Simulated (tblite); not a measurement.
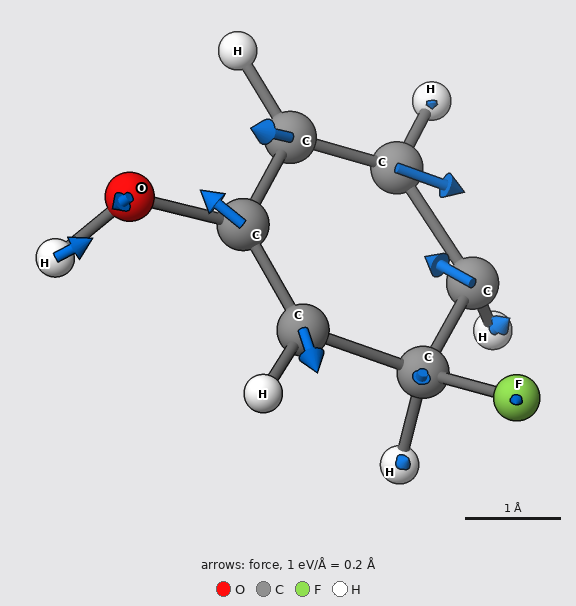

Starting geometry of C₆H₆FO (multiplicity 2) with the computed forces as blue arrows. Style: ball-and-stick. Shown at a tilt.

Level of theory: GFN2-xTB geometry optimisation, gas phase in tblite. 

> Is this structure relaxed? If not, where do the atoms go?

It isn't relaxed: the largest force vector, on a C atom, is 4.17 eV/Å. The final displacements follow the starting forces only in part (cosine between the two patterns 0.34). Over 65 geometry steps the energy falls by 1.425 eV. The atom that moves furthest after the best rigid fit is an H atom (0.80 Å). Largest moves by element: H 0.80 Å, O 0.21 Å, C 0.19 Å, F 0.18 Å. Near-neighbour distances that change, for instance: C–C 1.468 → 1.358 Å, C–C 1.316 → 1.399 Å, C–C 1.303 → 1.363 Å, H–O 1.024 → 0.965 Å. Bond angles that change, for instance: C–C–H 110.3° → 122.0°, C–O–H 116.7° → 110.1°, C–C–C 115.7° → 121.5°. Among other motions, torsion angles change about C–O by about 65°. The run took 0.36 s on 1 thread of Arm Neoverse V1 (shared host).
